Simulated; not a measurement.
# 1 ML Cr on W(001), 2 substrate layers: which magnetic order is lowest

Does 1 ML Cr on W(001), 2 substrate layers prefer parallel or opposed moments?

Method: LDA; plane-wave spin-polarised DFT, collinear, PAW, relaxation of atoms; PAW set soft_1.

**1. The structure**

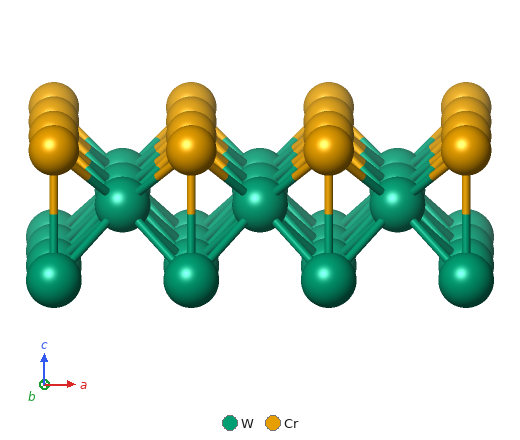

The cell as given, nearly edge on (tungsten teal, chromium orange). 3×3×1 cells are drawn. Some periodic images of atoms are drawn too.

The cell holds 3 atoms: 2 W and 1 Cr. Its edges and angles: a = 3.165 Å, b = 3.165 Å, c = 17.002 Å, α = 90.0°, β = 90.0°, γ = 90.0°. pseudomorphic film on a typed substrate lattice, hard-sphere layer spacings, unrelaxed, 14 A of vacuum. Vacuum lies along c.

**2. Coarse relaxation**

The atoms that the input leaves free are moved downhill until their forces fall under the threshold; the cell stays fixed.

input.yaml

```yaml
crystal:
  lattice:
    - [3.16469, 0.0, 0.0]
    - [0.0, 3.16469, 0.0]
    - [0.0, 0.0, 17.002461]
  atoms:
    - { symbol: W, position: [0.0, 0.0, 0.411705] }
    - { symbol: W, position: [0.5, 0.5, 0.504771] }
    - { symbol: Cr, position: [0.0, 0.0, 0.588295], spin: 2.5 }
magnetization:
  spin_polarized: true
kpoints:
  mp_grid: { grid: [10, 10, 1] }
hamiltonian:
  xc: lda
  pseudopotentials: { kind: paw, paw: { folder: soft_1 }, xc_functional: pbe }
scf:
  occupations: { method: fermi_dirac, width: 0.05 }
  lower_state_search: "off"
relax:
  adjacent_minimum: "off"
  f_tol: 0.05
  max_steps: 40
```

Launch:

```sh
dft run input.yaml --threads 4 --pin off --max-ram 8192MiB --backend cpu --events-out ev --progress --plain --runs-dir out
```

Numbers of over 12 decimals in the logs are rounded to 6 here.

Log:

```text
Engine: dft, aarch64-unknown-linux-gnu
Pseudopotentials: kind: paw
Pseudopotential: W, paw, valence charge 14, recommended cutoff 420 eV (normal), soft_1/W.paw
Pseudopotential: Cr, paw, valence charge 14, recommended cutoff 420 eV (normal), soft_1/Cr.paw
Functional definition: SPW92
  exchange = slater_x
  correlation = pw_c
Crystal: 3 atoms, lattice volume = 170.284 Å³
Basis set: ecut = 420 eV, 3345 PW (Γ)
Bands: 27, of which v1, the nominal top of the filled ones, is band 21 counted from 1 (20 counted from 0)
Symmetry: 8 space group operations
Space group: P4mm (ITA 99), of the structure as read, at distance tolerance 5.5e-5 Å
Magnetic group: BNS 99.163 (UNI 823), of the structure as read, at distance tolerance 5.5e-5 Å
k-points: 21 of 100
Non-local potential: W, projectors of the file, l = 0: 3, l = 1: 2, l = 2: 2, l = 3: 1
Non-local potential: Cr, projectors of the file, l = 0: 3, l = 1: 2, l = 2: 3, l = 3: 1
PAW form: soft (Blöchl's): semilocal exchange-correlation on the pseudo side does not see the compensation charge
PAW frozen core: W, regenerated for the run's functional, and the local potential with it (the file was generated under x = pbe(κ = 0.804, μ = 0.219515), c = pbe(β = 0.066725))
PAW frozen core: Cr, regenerated for the run's functional, and the local potential with it (the file was generated under x = pbe(κ = 0.804, μ = 0.219515), c = pbe(β = 0.066725))
PAW one-centre angular grid: W, 590 points (default); XC on 64 Gauss nodes
PAW one-centre angular grid: Cr, 590 points (default); XC on 64 Gauss nodes
Initial density: superposition of atomic densities (neutral atoms: chi_scale 0, normalization atom)
Starting moments: Σ|m| = 2.5 μB on 1 of 3 sites
Initial wavefunctions: pseudopotential atomic-orbital guess
Functional: x = slater, c = lda
SCF iter   1: F=—  HF=-23584.967939 eV  |F-HF|=—  |Δ(HF+E_count)|=         —  Δρ=1.19e-1 (↑1.19e-1 ↓3.59e-2)  dr2=9.89e1  dr2_m=3.38e0  M=0.768 μB ∫|m|=1.167 μB  β_m=0.30  ethr=3.10e-3  ⟨swp⟩=8.4  Hψ=5559  notcnv=0
preconditioner: auto → LDOS  [metal: Δε(μ)=0.027 eV  Ē_g=4.777 eV  σ=0.050 eV  W_gap=0.13  n_scr=30 (ndim 8)  ℏωp=12.1 eV  f_vac=0.588  D(μ)=4.49/eV (n_scr^D=30)]
spin=Collinear: LDOS preconditioning applied to the charge; magnetization (m = ρ↑ − ρ↓) channel mixes plain (no charge-response kernel on spin).
SCF iter   2: F=—  HF=-23580.693902 eV  |F-HF|=—  |Δ(HF+E_count)|=    4.27e0  Δρ=6.60e-2 (↑6.60e-2 ↓3.05e-2)  dr2=4.36e1  dr2_m=6.67e-1  M=1.316 μB ∫|m|=1.682 μB  β_m=0.30  ethr=3.10e-3  ⟨swp⟩=3.0  Hψ=2699  notcnv=0  defer=3
SCF iter   3: F=—  HF=-23578.868174 eV  |F-HF|=—  |Δ(HF+E_count)|=    1.83e0  Δρ=3.04e-2 (↑3.04e-2 ↓1.21e-2)  dr2=3.26e0  dr2_m=2.25e-1  M=2.235 μB ∫|m|=2.672 μB  β_m=1.00  ethr=3.10e-3  ⟨swp⟩=3.5  Hψ=3206  notcnv=0  defer=4
SCF iter   4: F=—  HF=-23578.799828 eV  |F-HF|=—  |Δ(HF+E_count)|=   6.83e-2  Δρ=1.93e-2 (↑1.93e-2 ↓1.16e-2)  dr2=4.11e0  dr2_m=3.65e-2  M=2.167 μB ∫|m|=2.685 μB  β_m=0.30  ethr=3.10e-3  ⟨swp⟩=2.5  Hψ=2460  notcnv=0  defer=2
SCF iter   5: F=—  HF=-23578.660334 eV  |F-HF|=—  |Δ(HF+E_count)|=   1.39e-1  Δρ=6.90e-3 (↑6.90e-3 ↓3.59e-3)  dr2=1.23e-1  dr2_m=3.27e-2  M=2.394 μB ∫|m|=2.973 μB  β_m=1.00  ethr=3.10e-3  ⟨swp⟩=2.4  Hψ=1651  notcnv=0  defer=2
SCF iter   6: F=—  HF=-23578.671795 eV  |F-HF|=—  |Δ(HF+E_count)|=   1.15e-2  Δρ=2.35e-3 (↑2.35e-3 ↓1.83e-3)  dr2=3.07e-2  dr2_m=5.53e-3  M=2.488 μB ∫|m|=3.123 μB  β_m=1.00  ethr=2.94e-4  ⟨swp⟩=2.5  Hψ=2042  notcnv=0  defer=4
SCF iter   7: F=—  HF=-23578.694721 eV  |F-HF|=—  |Δ(HF+E_count)|=   2.29e-2  Δρ=6.10e-3 (↑6.10e-3 ↓1.24e-3)  dr2=2.22e-1  dr2_m=1.04e-2  M=2.569 μB ∫|m|=3.248 μB  β_m=1.00  ethr=7.30e-5  ⟨swp⟩=2.0  Hψ=1695  notcnv=0  defer=4
[...]
SCF iter  17: F=—  HF=-23578.721421 eV  |F-HF|=—  |Δ(HF+E_count)|=   2.54e-4  Δρ=2.42e-4 (↑2.42e-4 ↓1.20e-4)  dr2=7.32e-5  dr2_m=5.06e-5  M=2.654 μB ∫|m|=3.406 μB  β_m=0.55  ethr=1.66e-8  ⟨swp⟩=3.1  Hψ=2962  notcnv=0
SCF iter  18: F=—  HF=-23578.721730 eV  |F-HF|=—  |Δ(HF+E_count)|=   3.09e-4  Δρ=1.67e-4 (↑1.67e-4 ↓1.16e-4)  dr2=3.98e-5  dr2_m=3.08e-5  M=2.661 μB ∫|m|=3.418 μB  β_m=0.82  ethr=1.66e-8  ⟨swp⟩=2.0  Hψ=3752  notcnv=0
iter 19 did not close the SCF: its close was put off for the exchange–correlation potential of the local minority spin (scf_convergence_deferred on its scf_iter line)
SCF iter  19: F=-23578.721726 eV  HF=-23578.721742 eV  |F-HF|=1.66e-5  |Δ(HF+E_count)|=   1.28e-5  Δρ=9.25e-5 (↑9.25e-5 ↓1.22e-5)  dr2=1.75e-5  dr2_m=3.44e-6  M=2.663 μB ∫|m|=3.423 μB  β_m=0.70  ethr=1.66e-8  ⟨swp⟩=3.5  Hψ=2611  notcnv=0
iter 20 did not close the SCF: its close was put off for an unfilled level that stood over its bar (scf_convergence_deferred on its scf_iter line)
SCF iter  20: F=-23578.721741 eV  HF=-23578.721741 eV  |F-HF|=3.09e-8  |Δ(HF+E_count)|=   1.16e-6  Δρ=6.86e-6 (↑6.14e-6 ↓6.86e-6)  dr2=9.17e-8  dr2_m=5.67e-8  M=2.662 μB ∫|m|=3.423 μB  β_m=0.85  ethr=1.66e-8  ⟨swp⟩=1.7  Hψ=3153  notcnv=0
iter 21 did not close the SCF: its close was put off for an unfilled level that stood over its bar (scf_convergence_deferred on its scf_iter line)
SCF iter  21: F=-23578.721741 eV  HF=-23578.721741 eV  |F-HF|=1.32e-9  |Δ(HF+E_count)|=   1.02e-7  Δρ=2.66e-6 (↑2.49e-6 ↓2.66e-6)  dr2=1.44e-8  dr2_m=8.95e-9  M=2.662 μB ∫|m|=3.423 μB  β_m=0.93  ethr=2.18e-10  ⟨swp⟩=1.0  Hψ=2874  notcnv=0
SCF iter  22: F=-23578.721741 eV  HF=-23578.721741 eV  |F-HF|=6.48e-9  |Δ(HF+E_count)|=   1.18e-8  Δρ=1.51e-6 (↑1.51e-6 ↓1.13e-6)  dr2=9.05e-9  dr2_m=1.87e-9  M=2.662 μB ∫|m|=3.423 μB  ethr=3.42e-11  ⟨swp⟩=1.0  Hψ=3286  notcnv=0
SCF 1 converged in 22 iterations: F = -23578.721741 eV  dr2 = 9.05e-9
[...]
relax step   1: F+E_penalty+E_count = -23578.72174142 eV  Δ(F+E_penalty+E_count) = +0.000e0 eV  max|allowed force component| = 2.633e0 eV/Å  Δτ_max = 0.0000 Å  (22 SCF iters, dr2 threshold 6.25e-5 eV, accepted)
[...]
relax step   2: F+E_penalty+E_count = -23579.11121199 eV  Δ(F+E_penalty+E_count) = -3.895e-1 eV  max|allowed force component| = 8.275e-1 eV/Å  Δτ_max = 0.1959 Å  (6 SCF iters, dr2 threshold 1.00e-4 eV, accepted)
[...]
relax step   4: F+E_penalty+E_count = -23579.14765498 eV  Δ(F+E_penalty+E_count) = -9.229e-3 eV  max|allowed force component| = 1.298e-1 eV/Å  Δτ_max = 0.0265 Å  (8 SCF iters, dr2 threshold 8.08e-6 eV, accepted)
[...]
relax step   5: F+E_penalty+E_count = -23579.14995351 eV  Δ(F+E_penalty+E_count) = -2.299e-3 eV  max|allowed force component| = 3.192e-2 eV/Å  Δτ_max = 0.0201 Å  (9 SCF iters, accepted)
SCF converged after 9 iterations
Magnetization: 2.2452 μB (22.1226 up, 19.8774 down)
Absolute magnetization: 2.6315 μB (∫|ρ↑−ρ↓|, with the PAW one-centre terms)
Spin contamination: 0.1682 ħ² per cell (⟨S²⟩ above its minimum at these occupations)
Per-site moments (μB) at R_I (Å): [(0.134256, 1.080614), (-0.130824, 1.056406), (1.963520, 1.056406)]
Free energy (F): -23579.149954 eV
Harris-Foulkes:  -23579.149954 eV  (|F-HF|=4.87e-9)
Internal energy: -23579.113662 eV  (E = F + TS)
E sigma→0 (E₀):  -23579.131808 eV
Entropy (-TS):   -0.036291 eV (-12.097 meV/atom)
Fermi energy:    2.223024 eV
--- Per-component energies (eV) ---
  E_band       = -1099.297764
  E_kinetic    = 1146.201020
  E_local      = -29070.180062  (includes V_loc(G=0)·N_el)
  E_nonlocal   = 13.483286
  E_hartree    = 14013.386990
  E_xc         = -642.145501
  E_vxc        = -604.093096  (∫ρ·V_xc dr)
  E_paw        = -17817.119830  (= ΣΔE_a)
  E_vpaw       = -611.471184  (= ΣTr[D̂ρ^β])
  E_aug_tail   = 0.001099  (compensation charges beyond the density's cutoff)
  E_ewald      = 8776.327711
  E_core_change = 0.931624  (= ΣΔE_core)
  E_smearing   = -0.036291  (= −TS)
  E_closure    = -0.000000  (closes the sum)
  Σ components = -23579.149954   (vs F -23579.149954, Δ=0.00e0)
--- Forces (eV/Å), atoms counted from 1 ---
  atom   1  W      0.00000000     0.00000000     0.03194486
  atom   2  W      0.00000000     0.00000000    -0.00701200
  atom   3  Cr     0.00000000     0.00000000    -0.02484982
  max |Σ_I F_I| component: 8.30e-5 eV/Å
--- Relaxed structure (5 steps of the walk, 5 accepted, 0 SCFs on fresh bases) ---
  F+E_penalty+E_count = -23579.14995351 eV   max|allowed force component| = 3.192e-2 eV/Å
  atoms:
    - { symbol: W, position: [0, 0.0, 0.423289] }
    - { symbol: W, position: [0.5, 0.5, 0.504117] }
    - { symbol: Cr, position: [0, 0.0, 0.577365] }
```

Wall time 21 s (4 threads of Arm Neoverse V1, shared host); peak memory 0.5 GiB; 81 s of CPU time.

Relaxation path:

| step | energy less that of the first step (eV) | largest force component (eV/Å) |
| --- | --- | --- |
| 1 | 0.0000 | 2.6330 |
| 2 | -0.3895 | 0.8275 |
| 3 | -0.4167 | 0.2860 |
| 4 | -0.4259 | 0.1298 |
| 5 | -0.4282 | 0.0319 |

The run keeps the 8 symmetry operations that it works with, so distortions that break them were not tested.

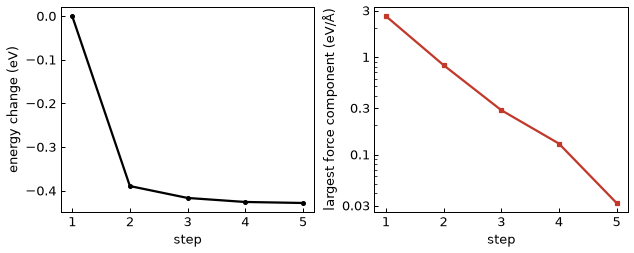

Energy and largest force along the relaxation.

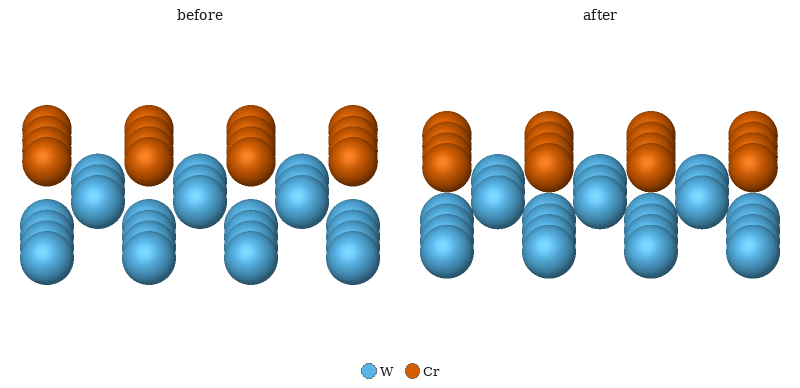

Before and after, at one scale.

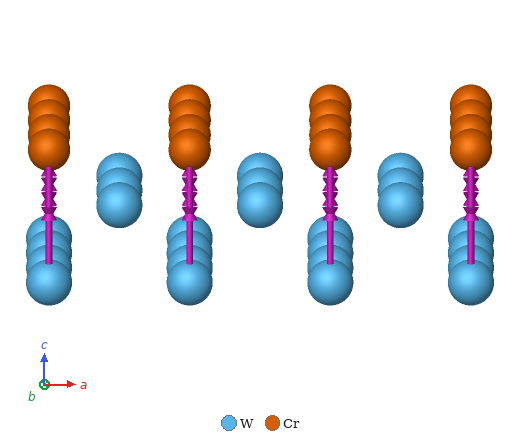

Displacements in the relaxation, exaggerated; the longest in the cell stands for 0.20 Å. 3×3×1 cells are drawn. Some periodic images of atoms are drawn too.

The atoms that moved most (Å):

| atom | dx | dy | dz | length |
| --- | --- | --- | --- | --- |
| W1 | 0.000 | 0.000 | 0.197 | 0.197 |
| Cr3 | 0.000 | 0.000 | -0.186 | 0.186 |
| W2 | 0.000 | 0.000 | -0.011 | 0.011 |

The relaxed structure:

```cif
data_structure
_symmetry_space_group_name_H-M 'P 1'
_symmetry_Int_Tables_number 1
_cell_length_a 3.1647
_cell_length_b 3.1647
_cell_length_c 17.0025
_cell_angle_alpha 90.000
_cell_angle_beta 90.000
_cell_angle_gamma 90.000
_cell_volume 170.28
loop_
_atom_site_label
_atom_site_type_symbol
_atom_site_fract_x
_atom_site_fract_y
_atom_site_fract_z
_atom_site_occupancy
W1 W 0.00000 0.00000 0.42329 1
W2 W 0.50000 0.50000 0.50412 1
Cr3 Cr 0.00000 0.00000 0.57736 1
```

The relaxation ends 143 meV an atom lower, with a largest force component of 0.032 eV/Å.

**3. Relaxing the structure**

Starting from the last geometry, the atoms are relaxed further.

input.yaml, the sections that differ from step 2:

```yaml
crystal:
  lattice:
    - [3.16469, 0.0, 0.0]
    - [0.0, 3.16469, 0.0]
    - [0.0, 0.0, 17.002461]
  atoms:
    - { symbol: W, position: [0.0, 0.0, 0.42328903] }
    - { symbol: W, position: [0.5, 0.5, 0.50411698] }
    - { symbol: Cr, position: [0.0, 0.0, 0.57736498], spin: 2.5 }
kpoints:
  mp_grid: { grid: [14, 14, 1] }
relax:
  adjacent_minimum: "off"
  f_tol: 0.01
  max_steps: 60
# magnetization, hamiltonian, scf: as in step 2
```

Log:

```text
[...]
Crystal: 3 atoms, lattice volume = 170.284 Å³
Basis set: ecut = 420 eV, 3345 PW (Γ)
Bands: 27, of which v1, the nominal top of the filled ones, is band 21 counted from 1 (20 counted from 0)
Symmetry: 8 space group operations
[...]
k-points: 36 of 196
[...]
Starting moments: Σ|m| = 2.5 μB on 1 of 3 sites
[...]
SCF iter   1: F=—  HF=-23585.373676 eV  |F-HF|=—  |Δ(HF+E_count)|=         —  Δρ=1.14e-1 (↑1.14e-1 ↓3.32e-2)  dr2=7.95e1  dr2_m=3.37e0  M=0.837 μB ∫|m|=1.086 μB  β_m=0.30  ethr=3.10e-3  ⟨swp⟩=8.8  Hψ=10718  notcnv=0
[...]
SCF iter   9: F=—  HF=-23579.150650 eV  |F-HF|=—  |Δ(HF+E_count)|=   2.13e-3  Δρ=2.36e-4 (↑2.23e-4 ↓2.36e-4)  dr2=6.28e-5  dr2_m=6.80e-5  M=2.340 μB ∫|m|=2.688 μB  β_m=0.30  ethr=4.65e-6  ⟨swp⟩=1.9  Hψ=2202  notcnv=0  defer=7
[...]
spin-set hold released at iteration 9 (site moments contracting): the magnetisation degrees of freedom join the quasi-Newton model from the next iteration; the mixer history was flushed
SCF iter  10: F=—  HF=-23579.152070 eV  |F-HF|=—  |Δ(HF+E_count)|=   1.42e-3  Δρ=3.76e-4 (↑3.76e-4 ↓2.99e-4)  dr2=5.65e-5  dr2_m=1.72e-4  M=2.347 μB ∫|m|=2.697 μB  β_m=0.58  ethr=1.50e-7  ⟨swp⟩=2.6  Hψ=3492  notcnv=0  defer=7
[...]
SCF iter  16: F=-23579.153861 eV  HF=-23579.153861 eV  |F-HF|=1.11e-9  |Δ(HF+E_count)|=   1.82e-8  Δρ=1.49e-6 (↑1.49e-6 ↓1.16e-6)  dr2=5.94e-9  dr2_m=2.15e-9  M=2.385 μB ∫|m|=2.751 μB  ethr=4.36e-10  ⟨swp⟩=1.6  Hψ=4881  notcnv=0
SCF 1 converged in 16 iterations: F = -23579.153861 eV  dr2 = 5.94e-9
[...]
relax step   1: F+E_penalty+E_count = -23579.15386091 eV  Δ(F+E_penalty+E_count) = +0.000e0 eV  max|allowed force component| = 3.020e-2 eV/Å  Δτ_max = 0.0000 Å  (16 SCF iters, dr2 threshold 2.50e-6 eV, accepted)
[...]
relax step   2: F+E_penalty+E_count = -23579.15393944 eV  Δ(F+E_penalty+E_count) = -7.853e-5 eV  max|allowed force component| = 1.333e-2 eV/Å  Δτ_max = 0.0021 Å  (6 SCF iters, accepted)
[...]
relax step   4: F+E_penalty+E_count = -23579.15395600 eV  Δ(F+E_penalty+E_count) = -3.796e-6 eV  max|allowed force component| = 7.046e-4 eV/Å  Δτ_max = 0.0006 Å  (4 SCF iters, accepted)
NSCF: frozen V_eff on 36 k-points
[...]
SCF converged after 4 iterations
Magnetization: 2.4068 μB (22.2034 up, 19.7966 down)
Absolute magnetization: 2.7806 μB (∫|ρ↑−ρ↓|, with the PAW one-centre terms)
[...]
Per-site moments (μB) at R_I (Å): [(0.169314, 1.082647), (-0.131956, 1.057696), (2.030073, 1.057696)]
Free energy (F): -23579.153956 eV
[...]
Internal energy: -23579.121069 eV  (E = F + TS)
E sigma→0 (E₀):  -23579.137513 eV
Entropy (-TS):   -0.032887 eV (-10.962 meV/atom)
Fermi energy:    2.223379 eV
[...]
--- Forces (eV/Å), atoms counted from 1 ---
  atom   1  W      0.00000000     0.00000000    -0.00070086
  atom   2  W      0.00000000     0.00000000     0.00059779
  atom   3  Cr     0.00000000     0.00000000     0.00011430
  max |Σ_I F_I| component: 1.12e-5 eV/Å
--- Band table (eV; the first three rows and the last of 72) ---
  k-point 0 ↑: bands = [... 17 lower, 0.5336, 1.1434, 1.1434, 1.5664, 1.8218, 1.8218, 2.0721, 2.8135, ... 2 higher]
  k-point 1 ↑: bands = [... 17 lower, 0.3591, 0.9377, 1.1724, 1.6820, 1.7745, 1.9930, 2.1464, 2.7681, ... 2 higher]
  k-point 2 ↑: bands = [... 17 lower, 0.2448, 0.6270, 0.9837, 1.7873, 1.9389, 2.0424, 2.5505, 2.7338, ... 2 higher]
  k-point 35 ↓: bands = [... 17 lower, 0.7965, 1.3642, 3.2652, 3.4208, 3.4208, 4.2132, 4.4727, 4.6083, ... 2 higher]
--- Relaxed structure (4 steps of the walk, 4 accepted, 0 SCFs on fresh bases) ---
  F+E_penalty+E_count = -23579.15395600 eV   max|allowed force component| = 7.046e-4 eV/Å
  atoms:
    - { symbol: W, position: [0, 0.0, 0.423222] }
    - { symbol: W, position: [0.5, 0.5, 0.503962] }
    - { symbol: Cr, position: [0, 0.0, 0.577587] }
```

The job ended after 27 s (4 threads; peak memory 0.59 GiB; 1.7 min of CPU time).

Hardly anything moved in the relaxation; the energy changed by under 0.2 meV an atom.

**4. Run 1 (ferro +)**

The first start has every moment pointing the same way.

input.yaml, the sections that differ from step 3:

```yaml
crystal:
  lattice:
    - [3.16469, 0.0, 0.0]
    - [0.0, 3.16469, 0.0]
    - [0.0, 0.0, 17.002461]
  atoms:
    - { symbol: W, position: [0.0, 0.0, 0.42322154] }
    - { symbol: W, position: [0.5, 0.5, 0.50396203] }
    - { symbol: Cr, position: [0.0, 0.0, 0.57758742], spin: 2.5 }
checkpoint:
  write: ground.run
  compress: false
  write_wavefunctions: false
  write_every: 100000
# magnetization, kpoints, hamiltonian, scf: as in step 3
# relax: removed
```

Log:

```text
[...]
Crystal: 3 atoms, lattice volume = 170.284 Å³
Basis set: ecut = 420 eV, 3345 PW (Γ)
Bands: 27, of which v1, the nominal top of the filled ones, is band 21 counted from 1 (20 counted from 0)
Symmetry: 8 space group operations
[...]
k-points: 36 of 196
[...]
Starting moments: Σ|m| = 2.5 μB on 1 of 3 sites
[...]
SCF iter   1: F=—  HF=-23585.397160 eV  |F-HF|=—  |Δ(HF+E_count)|=         —  Δρ=1.15e-1 (↑1.15e-1 ↓3.33e-2)  dr2=8.05e1  dr2_m=3.39e0  M=0.831 μB ∫|m|=1.083 μB  β_m=0.30  ethr=3.10e-3  ⟨swp⟩=8.8  Hψ=10715  notcnv=0
[...]
SCF iter  22: F=-23579.153956 eV  HF=-23579.153956 eV  |F-HF|=6.18e-11  |Δ(HF+E_count)|=  1.06e-10  Δρ=8.88e-8 (↑8.88e-8 ↓7.68e-8)  dr2=5.27e-11  dr2_m=8.01e-12  M=2.407 μB ∫|m|=2.778 μB  ethr=1.04e-12  ⟨swp⟩=1.0  Hψ=4845  notcnv=0
SCF 1 converged in 22 iterations: F = -23579.153956 eV  dr2 = 5.27e-11
[...]
SCF converged after 22 iterations
an eigenvalue changed by more than its tolerance at an iteration that met the thresholds in force, so the SCF went on 4 times, its first undamped step at iteration 18: the last check found none over its tolerance
Magnetization: 2.4067 μB (22.2034 up, 19.7966 down)
Absolute magnetization: 2.7804 μB (∫|ρ↑−ρ↓|, with the PAW one-centre terms)
[...]
Per-site moments (μB) at R_I (Å): [(0.169313, 1.082647), (-0.131932, 1.057696), (2.029958, 1.057696)]
Free energy (F): -23579.153956 eV
[...]
Internal energy: -23579.121067 eV  (E = F + TS)
E sigma→0 (E₀):  -23579.137512 eV
Entropy (-TS):   -0.032889 eV (-10.963 meV/atom)
Fermi energy:    2.223352 eV
[...]
```

It took 16 s on 4 threads; peak memory 0.55 GiB.

Site moment by atom:

| atom | site moment (μB) |
| --- | --- |
| W1 | 0.17 |
| W2 | -0.13 |
| Cr3 | 2.03 |

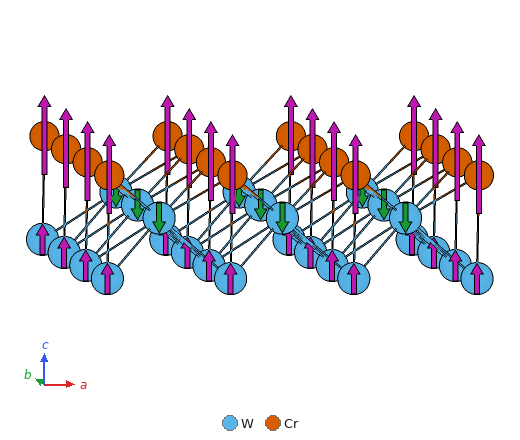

Site moment as arrows, the longest 2.03 μB. Up and down stand for the sign. Arrows give size and sign along the axis of quantisation, drawn up and down the page. Each arrow also spans its atom, so small moments look longer than they are. The two directions have two colours. 3×3×1 cells are drawn. Some periodic images of atoms are drawn too.

The run ends ferromagnetic, with moments up to 2.03 μB.

[end of part 1 of 2]

[Logs and program files are shortened in this print: banners, set-up blocks, solver, clock and traceback lines can be left out without a mark of their own.]

[Logs are printed without paths, hosts, clocks, repeated set-up lines and the standing remarks that a program may print on its own settings, such as how far it seeks lower states.]

[Hosts, paths, dates, database ids (printed as entryN), source tags and the programs' standing remarks are cut or masked in the printed files.]

[Where a cell is said to come from a database of computed structures, the database is the Materials Project.]
